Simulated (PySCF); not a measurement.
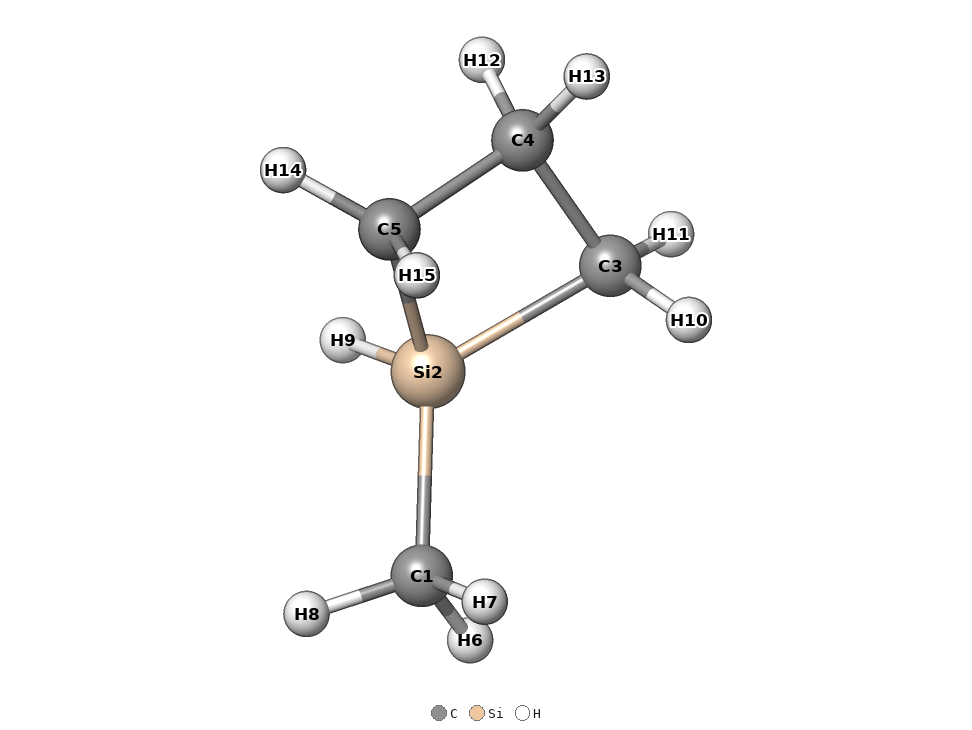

Computed geometry: PBE0-D3(BJ)/def2-SVP optimisation. No frequency run is at hand to confirm it as a minimum. Level of theory: delta-SCF UKS SCAN, pcX-1 on the ionised atom, pcseg-1 elsewhere, spin-free X2C (PySCF 2.14.0).

Give the core-electron binding energies (to vacuum; p and d levels without spin–orbit splitting) of C1 1s, Si2 1s, Si2 2p, C3 1s, C4 1s.

```json
{"atom": "C1", "level": "1s", "binding energy (eV)": "290.1"}
{"atom": "Si2", "level": "1s", "binding energy (eV)": "1845.9"}
{"atom": "Si2", "level": "2p", "binding energy (eV)": "106.4"}
{"atom": "C3", "level": "1s", "binding energy (eV)": "289.6"}
{"atom": "C4", "level": "1s", "binding energy (eV)": "290.4"}
```

The PySCF run behind this (15 atoms in its input) took 29 s on one thread of Arm Neoverse V1, with a peak memory of 0.46 GiB. The host was shared with other jobs, which can slow a run.
